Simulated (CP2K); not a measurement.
# Core excitations of pyrrolidine at the N K edge

Pyrrolidine (C₄H₉N) as a free molecule: its N 1s excitations, computed by linear-response time-dependent DFT in CP2K (PBE with 45 % exact exchange, aug-cc-pVDZ basis) at a relaxed geometry; the core level is corrected by the GW2X method. Each line is drawn as a Gaussian of 0.4 eV full width. The dashed line marks the ionisation threshold.

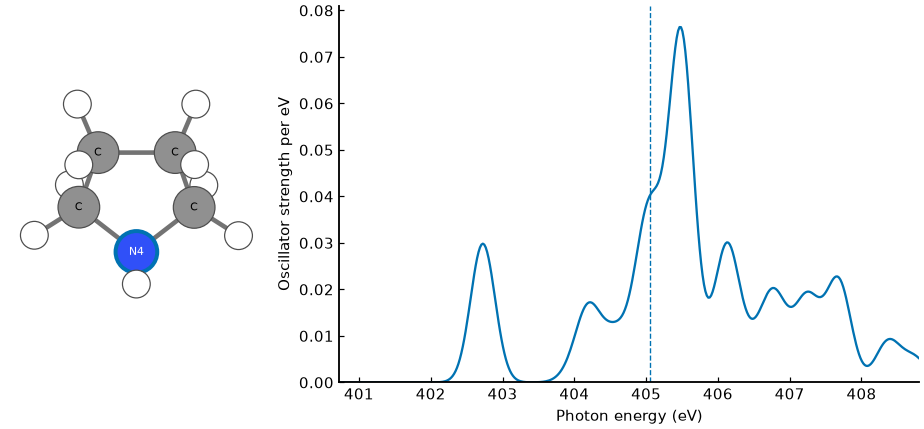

The first maximum lies at 402.7 eV, 2.3 eV below the threshold at 405.1 eV. N 1s lines computed in this way usually lie within about 1 eV of measured ones; vibrations are left out. Above the threshold the continuum is cut into single lines by the finite basis, so their positions mean little.

The run (CP2K, core-level spectrum, PBEh(45%), all-electron, C4H9N, 14 atoms, basis aug-cc-pVDZ) took 26 s on 2 threads of Arm Neoverse V1, shared host.
